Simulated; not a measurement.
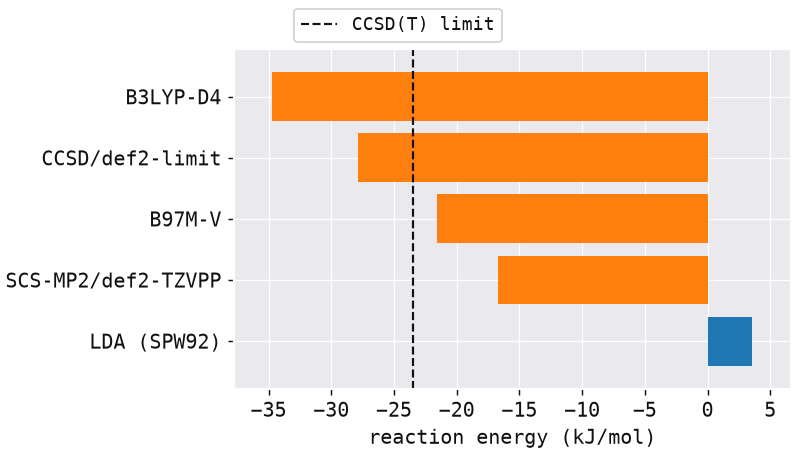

Electronic reaction energy of C₂H₆BF (CB(C)F) + H ([H]) [doublet] → C₂H₅BF ([CH2]B(C)F) [doublet] + H₂ ([H][H]) (SMILES in brackets) at several levels (functionals in def2-TZVPP unless a basis is named), isolated molecules at PBE0-D4 triple-zeta geometries, minima by their frequencies, no zero-point or thermal terms. The line is frozen-core CCSD(T) at the basis limit (MP2 extrapolated from triple and quadruple zeta, plus CCSD(T) less MP2 in a smaller set). The distance of SCS-MP2/def2-TZVPP to the limit includes basis error.

**What do zero-point energy and temperature add?**

Zero-point change −6.3 kJ/mol; at 298.15 K and 1 bar the CCSD(T) limit plus thermal terms gives an enthalpy of reaction of −28.2 and a free energy of −33.4 kJ/mol (harmonic PBE0-D4 modes, ideal gas).

**Which level comes closest to the line (CCSD(T) limit), and which misses most?**

Closest B97M-V (−21.6 kJ/mol), against −23.5 kJ/mol; farthest LDA (SPW92) (3.6 kJ/mol).
